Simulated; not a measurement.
# CH3AlSi: shift of H6 from Al3 to C1

Aim: the minimum-energy path and barrier of the shift of H6 from Al3 to C1. The ends are relaxed first, then joined by a nudged elastic band. SMILES of the start: [CH]1=[SiH][AlH]1.

Method: RKS PBE/6-31G*.

1 further run of the same task is left out (it didn't finish).

## Step 1: Starting point

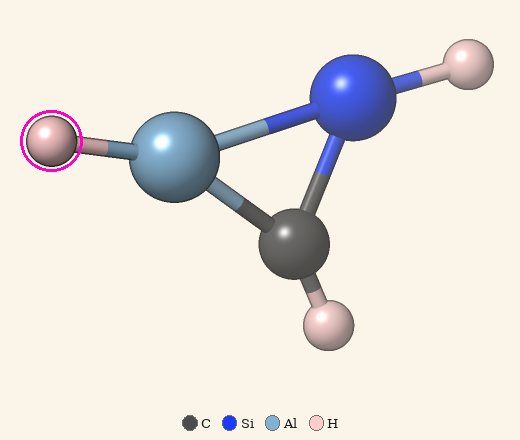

The starting structure, seen from a chosen angle (carbon dark grey, silicon blue, aluminium light blue, hydrogen pink). Ringed: H6.

As a file:

```xyz
6

C    -0.6534   -0.5749   -0.2264
Si    0.4215    0.7527   -0.9248
Al    0.3786   -0.0511    1.3204
H    -1.4154   -1.2028   -0.6876
H     0.4505    1.1977   -2.3617
H     0.8182   -0.1216    2.8801
```

## Step 2: End point A

The input, input.yaml:

```yaml
crystal:
  periodic: [false, false, false]
  atoms:
    - { symbol: C, position_ang: [-0.65338, -0.57491, -0.22644] }
    - { symbol: Si, position_ang: [0.42146, 0.75268, -0.92477] }
    - { symbol: Al, position_ang: [0.37859, -0.05109, 1.32036] }
    - { symbol: H, position_ang: [-1.4154, -1.20277, -0.68762] }
    - { symbol: H, position_ang: [0.45051, 1.19768, -2.36166] }
    - { symbol: H, position_ang: [0.81821, -0.12159, 2.88013] }
basis:
  gaussian: { orbitals: "6-31G*" }
hamiltonian:
  xc: pbe
relax:
  f_tol: 0.02
  max_steps: 50
```

Run with:

```console
> dft run input.yaml --threads 1 --pin off --max-ram 2048MiB --backend cpu --events-out ev --progress --plain --runs-dir out
```

Standard output (excerpt; [...] marks lines left out):

```text
Warning: RAYON_NUM_THREADS=1 ignored (pool sized by the plan → 1); use --threads N
[...]
Functional definition: PBE
[...]
701 factors; their error is unknown
[...]
mean field -15547.62201517 eV, -571.3645705009 hartree, gradient 3.2e-5 eV, S^2 0.000000; 0 other end points of the search recorded, 0 dependent functions left out
[...]
reference -15547.62205414 eV, -571.3645719330 hartree; 18, 18 occupied and 41, 41 virtual orbitals, 701 factors
relax step   1: F+E_penalty+E_count = -15547.62201517 eV  Δ(F+E_penalty+E_count) = +0.000e0 eV  max|allowed force component| = 1.476e0 eV/Å  Δτ_max = 0.0000 Å  (27 SCF iters, accepted)
[...]
reference -15547.72058309 eV, -571.3681928050 hartree; 18, 18 occupied and 41, 41 virtual orbitals, 701 factors
Total energy: -15547.72058309 eV, -571.3681928050 hartree
Atom 0 at    -0.634661    -0.556070    -0.252326 Å, force    -0.010819    -0.006464    -0.008454 eV/Å
Atom 1 at     0.431099     0.720856    -0.892456 Å, force     0.007930     0.008893     0.002120 eV/Å
Atom 2 at     0.378587    -0.034901     1.277131 Å, force    -0.004385    -0.003334    -0.004846 eV/Å
Atom 3 at    -1.422469    -1.226089    -0.619596 Å, force     0.008247     0.004990     0.006933 eV/Å
Atom 4 at     0.460068     1.219326    -2.330610 Å, force    -0.002940    -0.004845     0.001792 eV/Å
Atom 5 at     0.787365    -0.123122     2.817856 Å, force     0.001968     0.000761     0.002454 eV/Å
Dipole moment:    -0.012296    -0.032959     0.064337 e Å
```

Run time: 15 s. Hardware: 1 thread of Arm Neoverse N1, shared host; peak memory 0.12 GiB.

Relaxation path:

```csv
step,energy from step 1 (eV),largest force component (eV/Å)
1,0.0000,1.4756
2,-0.0790,0.5817
3,-0.0942,0.2543
4,-0.0979,0.0436
5,-0.0985,0.0108
```

Step 1 is the start.

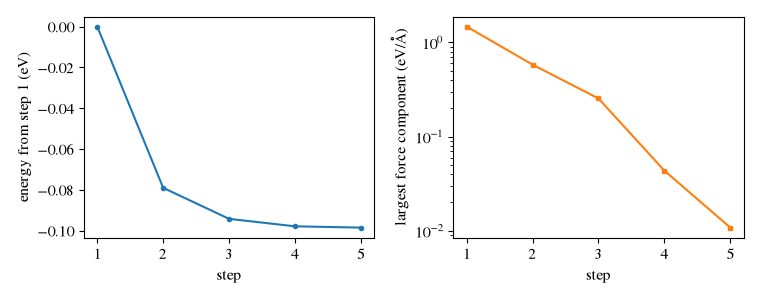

How energy and force went from step to step.

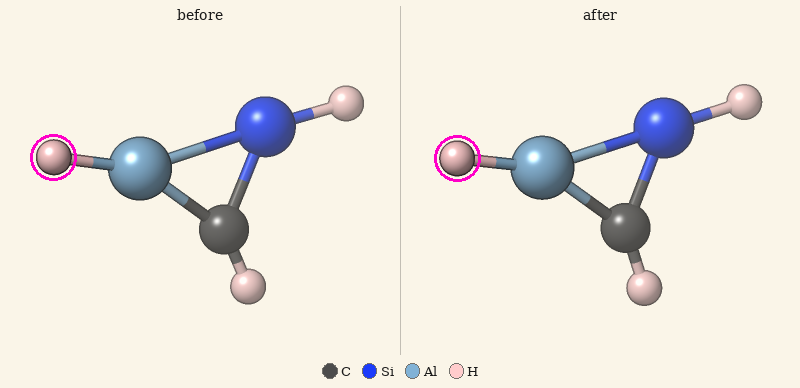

The structure before (left) and after (right), drawn at the same scale.

After: Bond lengths: C1–Si2 1.782 Å, C1–Al3 1.907 Å, Si2–Al3 2.298 Å, C1–H4 1.097 Å, Si2–H5 1.522 Å, Al3–H6 1.596 Å. Angles: C1–Si2–Al3 54.0°, C1–Si2–H5 125.8°, Al3–Si2–H5 179.8°, Si2–C1–Al3 77.0°, Si2–C1–H4 138.3°, Al3–C1–H4 144.7°, C1–Al3–Si2 49.1°, C1–Al3–H6 153.5°, Si2–Al3–H6 157.4°.

## Step 3: Relaxing end B

The second end starts from a geometry with the move made by hand.

input.yaml: that of step 2 with these lines changed.

```diff
@@ -8,3 +8,3 @@
     - { symbol: H, position_ang: [0.45051, 1.19768, -2.36166] }
-    - { symbol: H, position_ang: [0.81821, -0.12159, 2.88013] }
+    - { symbol: H, position_ang: [-1.23867, -1.32705, 0.30254] }
 basis:
```

Run with:

```console
> dft run input.yaml --threads 1 --pin off --max-ram 2048MiB --backend cpu --events-out ev --progress --plain --runs-dir out
```

Standard output (excerpt; [...] marks lines left out):

```text
Warning: RAYON_NUM_THREADS=1 ignored (pool sized by the plan → 1); use --threads N
[...]
[... 1 set-up line as earlier in the session ...]
[...]
701 factors; their error is unknown
[...]
mean field -15545.42593798 eV, -571.2838661525 hartree, gradient 3.5e-5 eV, S^2 0.000000; 0 other end points of the search recorded, 0 dependent functions left out
[...]
reference -15545.42597155 eV, -571.2838673863 hartree; 18, 18 occupied and 41, 41 virtual orbitals, 701 factors
[...]
Atom 1 at     0.494314     0.517455    -0.794613 Å, force     0.001502    -0.001777     0.003230 eV/Å
Atom 2 at     0.460934     0.177624     1.641219 Å, force    -0.000978     0.000083    -0.000718 eV/Å
Atom 3 at    -1.564475    -0.961476    -1.196258 Å, force    -0.000518     0.000294    -0.000566 eV/Å
Atom 4 at     0.249021     1.028364    -2.199470 Å, force    -0.001525    -0.000117    -0.001668 eV/Å
Atom 5 at    -0.909256    -1.291269     0.442933 Å, force     0.001651    -0.000117    -0.000116 eV/Å
Dipole moment:    -0.078349    -0.011955     0.075660 e Å
```

It took 50 s on 1 thread of Arm Neoverse N1, shared host; peak memory 0.12 GiB.

Relaxation path:

```csv
step,energy from step 1 (eV),largest force component (eV/Å)
1,0.0000,3.9817
2,-1.1181,2.0556
3,-1.9385,1.8159
4,-2.3387,0.6285
5x,-2.3074,0.8080
6,-2.3973,0.2327
7,-2.4076,0.1513
8,-2.4157,0.1359
9,-2.4190,0.1388
10,-2.4198,0.0964
11,-2.4204,0.0251
12,-2.4206,0.0154
13x,-2.4150,0.2980
14x,-2.4206,0.0579
15,-2.4208,0.0337
16x,-2.4206,0.0475
17x,-2.4207,0.0173
18,-2.4209,0.0032
```

Step 1 is the start. 5 steps were tried and not accepted (marked x).

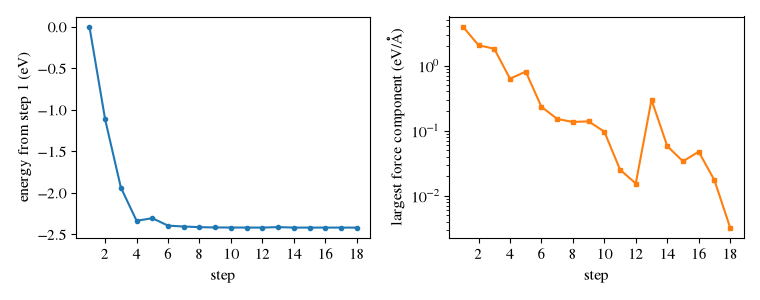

Energy and largest force along the relaxation.

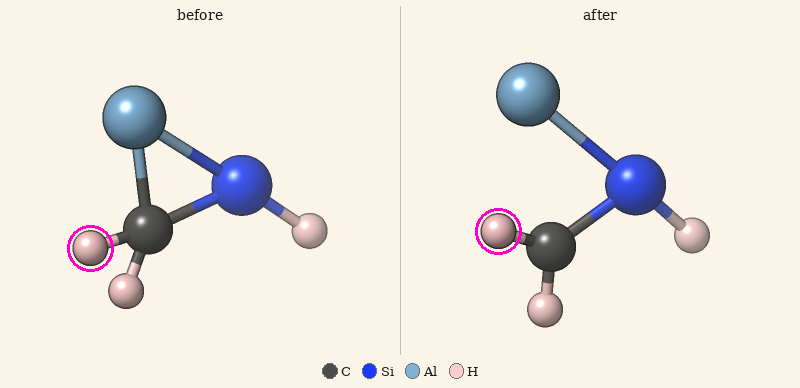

Before and after, at one scale.

After: Bond lengths: C1–Si2 1.781 Å, Si2–Al3 2.460 Å, C1–H4 1.100 Å, Si2–H5 1.515 Å, C1–H6 1.109 Å. Angles: C1–Si2–Al3 73.6°, C1–Si2–H5 106.1°, Al3–Si2–H5 164.3°, Si2–C1–H4 124.2°, Si2–C1–H6 126.9°, H4–C1–H6 108.8°.

Pairs that crossed the distance rule for bonds on the way: moved apart C1–Al3.

## Step 4: The band

crystal.atoms is end A as relaxed above, and neb.final_atoms is end B, turned to lie on A. With 9 inner images the band has 11 in all. The start path is listed, through a guess of the saddle.

The input, input.yaml:

```yaml
crystal:
  periodic: [false, false, false]
  atoms:
    - { symbol: C, position_ang: [-0.634661, -0.55607, -0.252326] }
    - { symbol: Si, position_ang: [0.431099, 0.720856, -0.892456] }
    - { symbol: Al, position_ang: [0.378587, -0.034901, 1.277131] }
    - { symbol: H, position_ang: [-1.422469, -1.226089, -0.619596] }
    - { symbol: H, position_ang: [0.460068, 1.219326, -2.33061] }
    - { symbol: H, position_ang: [0.787365, -0.123122, 2.817856] }
basis:
  gaussian: { orbitals: "6-31G*" }
hamiltonian:
  xc: pbe
neb:
  order_check: false
  images: 9
  f_tol: 0.05
  max_iterations: 60
  final_atoms:
    - { symbol: C, position_ang: [-0.35867138, -0.52219513, 0.15478371] }
    - { symbol: Si, position_ang: [0.63667124, 0.7002078, -0.67411109] }
    - { symbol: Al, position_ang: [1.03805821, 0.99574941, 1.73450273] }
    - { symbol: H, position_ang: [-1.17862098, -1.0796896, -0.32219182] }
    - { symbol: H, position_ang: [0.09430201, 0.79814695, -2.08516155] }
    - { symbol: H, position_ang: [-0.2317501, -0.89221942, 1.19217702] }
  initial_path:
    images:
      - { positions_ang: [[-0.634661, -0.55607, -0.252326], [0.431099, 0.720856, -0.892456], [0.378587, -0.034901, 1.277131], [-1.422469, -1.226089, -0.619596], [0.460068, 1.219326, -2.33061], [0.787365, -0.123122, 2.817856]] }
      - { positions_ang: [[-0.58284911, -0.53153836, -0.16347597], [0.44802154, 0.73978583, -0.88063685], [0.46972513, 0.04062443, 1.31821689], [-1.3699072, -1.2102266, -0.50786158], [0.43149742, 1.18535887, -2.32573579], [0.60350122, -0.22400417, 2.55949229]] }
      - { positions_ang: [[-0.53103723, -0.50700672, -0.07462593], [0.46494409, 0.75871566, -0.86881769], [0.56086325, 0.11614985, 1.35930277], [-1.31734539, -1.1943642, -0.39612715], [0.40292685, 1.15139174, -2.32086159], [0.41963743, -0.32488633, 2.30112859]] }
      - { positions_ang: [[-0.47922534, -0.48247508, 0.0142241], [0.48186663, 0.77764549, -0.85699854], [0.65200138, 0.19167528, 1.40038866], [-1.26478359, -1.1785018, -0.28439273], [0.37435627, 1.11742461, -2.31598738], [0.23577365, -0.4257685, 2.04276488]] }
      - { positions_ang: [[-0.42741345, -0.45794344, 0.10307414], [0.49878917, 0.79657532, -0.84517938], [0.7431395, 0.2672007, 1.44147455], [-1.21222179, -1.1626394, -0.17265831], [0.3457857, 1.08345749, -2.31111318], [0.05190986, -0.52665066, 1.78440118]] }
      - { positions_ang: [[-0.37560156, -0.4334118, 0.19192417], [0.51571172, 0.81550515, -0.83336023], [0.83427763, 0.34272613, 1.48256044], [-1.15965999, -1.146777, -0.06092388], [0.31721512, 1.04949036, -2.30623897], [-0.13195392, -0.62753283, 1.52603747]] }
      - { positions_ang: [[-0.37221553, -0.45116847, 0.18449608], [0.53990362, 0.79244568, -0.8015104], [0.87503375, 0.47333078, 1.5329489], [-1.16345218, -1.13335952, -0.11317747], [0.2726325, 0.99922168, -2.26202349], [-0.15191316, -0.68047015, 1.45926538]] }
      - { positions_ang: [[-0.36882949, -0.46892514, 0.17706799], [0.56409553, 0.76938621, -0.76966057], [0.91578986, 0.60393544, 1.58333735], [-1.16724438, -1.11994204, -0.16543106], [0.22804988, 0.94895299, -2.217808], [-0.17187239, -0.73340746, 1.39249329]] }
      - { positions_ang: [[-0.36544346, -0.4866818, 0.1696399], [0.58828743, 0.74632674, -0.73781075], [0.95654598, 0.7345401, 1.63372581], [-1.17103658, -1.10652456, -0.21768464], [0.18346725, 0.89868431, -2.17359252], [-0.19183163, -0.78634478, 1.3257212]] }
      - { positions_ang: [[-0.36205742, -0.50443847, 0.1622118], [0.61247934, 0.72326727, -0.70596092], [0.9973021, 0.86514475, 1.68411427], [-1.17482878, -1.09310708, -0.26993823], [0.13888463, 0.84841563, -2.12937703], [-0.21179086, -0.8392821, 1.25894911]] }
      - { positions_ang: [[-0.35867138, -0.52219513, 0.15478371], [0.63667124, 0.7002078, -0.67411109], [1.03805821, 0.99574941, 1.73450273], [-1.17862098, -1.0796896, -0.32219182], [0.09430201, 0.79814695, -2.08516155], [-0.2317501, -0.89221942, 1.19217702]] }
```

Run with:

```console
> dft run input.yaml --threads 1 --pin off --max-ram 2048MiB --backend cpu --events-out ev --progress --plain --runs-dir out
```

Standard output (excerpt; [...] marks lines left out):

```text
Warning: RAYON_NUM_THREADS=1 ignored (pool sized by the plan → 1); use --threads N
[...]
[... 1 set-up line as earlier in the session ...]
[...]
701 factors; their error is unknown
[...]
mean field -15547.72054365 eV, -571.3681913557 hartree, gradient 5.3e-5 eV, S^2 0.000000; 0 other end points of the search recorded, 0 dependent functions left out
[...]
reference -15547.72058265 eV, -571.3681927890 hartree; 18, 18 occupied and 41, 41 virtual orbitals, 701 factors
701 factors; their error is unknown
[...]
Atom 2 at     1.076923     0.368396     1.323258 Å, force     0.000039     0.000082     0.000061 eV/Å
Atom 3 at    -1.207316    -1.341727    -0.006405 Å, force    -0.000015     0.000035     0.000011 eV/Å
Atom 4 at     0.571267     1.173729    -2.240056 Å, force     0.000024     0.000080     0.000088 eV/Å
Atom 5 at    -0.152091    -0.535081     1.876364 Å, force     0.000028    -0.000045     0.000011 eV/Å
Dipole moment:    -0.027407     0.018059    -0.196772 e Å
this run last wrote the band of iteration 24 to <dir>
```

It took 8.2 min on 1 thread of Arm Neoverse N1, shared host; peak memory 0.1 GiB.

## Step 5: Images and barrier

The 9 inner images lie between the fixed ends 0 and 10. Energy is taken from image 0, and the path length is the program's own coordinate along the band.

| image | path (Å) | energy (eV) | H6–Al3 (Å) | H6–C1 (Å) | band force (eV/Å) |
| --- | --- | --- | --- | --- | --- |
| 0 | 0.000 | 0.0000 | 1.60 | 3.41 | - |
| 1 | 0.389 | 0.1154 | 1.59 | 3.22 | 0.000 |
| 2 | 0.778 | 0.4503 | 1.57 | 2.96 | 0.000 |
| 3 | 1.167 | 0.9570 | 1.57 | 2.66 | 0.000 |
| 4 | 1.556 | 1.4720 | 1.58 | 2.36 | 0.000 |
| 5* | 1.945 | 1.6961 | 1.62 | 2.04 | 0.000 |
| 6 | 2.352 | 1.2678 | 1.73 | 1.56 | 0.001 |
| 7 | 2.758 | 0.1552 | 1.97 | 1.17 | 0.002 |
| 8 | 3.165 | -0.1058 | 2.25 | 1.11 | 0.014 |
| 9 | 3.571 | -0.1254 | 2.33 | 1.11 | 0.006 |
| 10 | 3.977 | -0.1263 | 2.34 | 1.11 | - |

The star marks the climbing image.

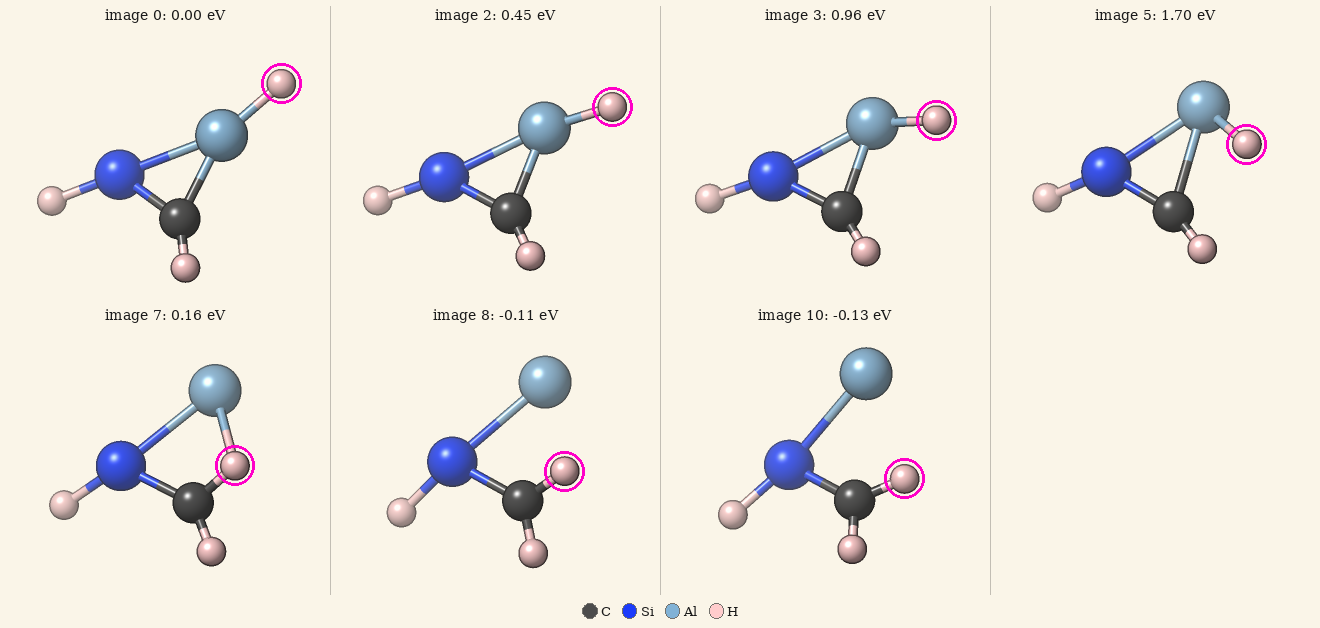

Snapshots along the band, viewed from a free direction. Ringed: H6. Sticks join atoms closer than a bonding distance in each image.

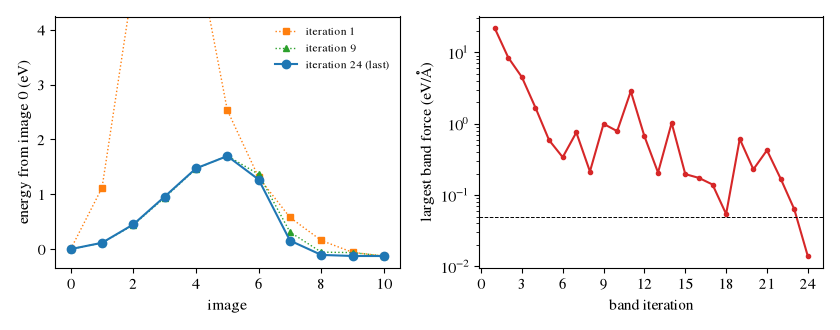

Left: energy of each image for early iterations and the last one (lines only join the points; early values far above the last band run off the scale). Right: the largest band force by iteration, with the threshold dashed.

How the highest energy settled:

| iteration | highest image above image 0 (eV) | largest band force (eV/Å) |
| --- | --- | --- |
| 1 | 7.6025 | 22.012 |
| 3 | 2.1124 | 4.504 |
| 5 | 1.7546 | 0.588 |
| 7 | 1.7165 | 0.754 |
| 9 | 1.6998 | 0.995 |
| 11 | 1.6972 | 2.845 |
| 13 | 1.6964 | 0.207 |
| 15 | 1.6962 | 0.197 |
| 17 | 1.6961 | 0.141 |
| 19 | 1.6961 | 0.611 |
| 21 | 1.6961 | 0.425 |
| 23 | 1.6961 | 0.064 |
| 24 | 1.6961 | 0.014 |

Positions of all images (Å):

```xyz
6
image=0 dE=0.0000
C    -0.635   -0.556   -0.252
Si    0.431    0.721   -0.892
Al    0.379   -0.035    1.277
H    -1.422   -1.226   -0.620
H     0.460    1.219   -2.331
H     0.787   -0.123    2.818
6
image=1 dE=0.1154
C    -0.589   -0.522   -0.220
Si    0.403    0.744   -0.960
Al    0.505    0.055    1.226
H    -1.382   -1.247   -0.422
H     0.477    1.252   -2.397
H     0.585   -0.281    2.773
6
image=2 dE=0.4503
C    -0.547   -0.500   -0.183
Si    0.348    0.775   -0.981
Al    0.644    0.123    1.180
H    -1.329   -1.262   -0.245
H     0.517    1.270   -2.407
H     0.367   -0.406    2.636
6
image=3 dE=0.9570
C    -0.511   -0.494   -0.153
Si    0.278    0.810   -0.957
Al    0.791    0.189    1.165
H    -1.272   -1.278   -0.117
H     0.560    1.263   -2.366
H     0.154   -0.490    2.427
6
image=4 dE=1.4720
C    -0.498   -0.503   -0.148
Si    0.225    0.838   -0.895
Al    0.941    0.273    1.214
H    -1.227   -1.307   -0.042
H     0.587    1.230   -2.296
H    -0.027   -0.532    2.166
6
image=5 dE=1.6961
C    -0.510   -0.516   -0.134
Si    0.221    0.851   -0.819
Al    1.077    0.368    1.323
H    -1.207   -1.342   -0.006
H     0.571    1.174   -2.240
H    -0.152   -0.535    1.876
6
image=6 dE=1.2678
C    -0.485   -0.524    0.022
Si    0.246    0.855   -0.760
Al    1.148    0.459    1.423
H    -1.166   -1.378   -0.026
H     0.520    1.113   -2.223
H    -0.263   -0.524    1.564
6
image=7 dE=0.1552
C    -0.469   -0.520    0.135
Si    0.294    0.866   -0.686
Al    1.238    0.571    1.541
H    -1.103   -1.391   -0.096
H     0.419    1.000   -2.194
H    -0.380   -0.526    1.300
6
image=8 dE=-0.1058
C    -0.442   -0.488    0.149
Si    0.355    0.900   -0.625
Al    1.324    0.683    1.637
H    -1.002   -1.329   -0.285
H     0.260    0.816   -2.134
H    -0.495   -0.582    1.258
6
image=9 dE=-0.1254
C    -0.394   -0.493    0.162
Si    0.502    0.825   -0.634
Al    1.216    0.855    1.708
H    -1.066   -1.181   -0.373
H     0.141    0.751   -2.103
H    -0.399   -0.757    1.239
6
image=10 dE=-0.1263
C    -0.359   -0.522    0.155
Si    0.637    0.700   -0.674
Al    1.038    0.996    1.735
H    -1.179   -1.080   -0.322
H     0.094    0.798   -2.085
H    -0.232   -0.892    1.192
```

(Continued in part 2 of 3.)
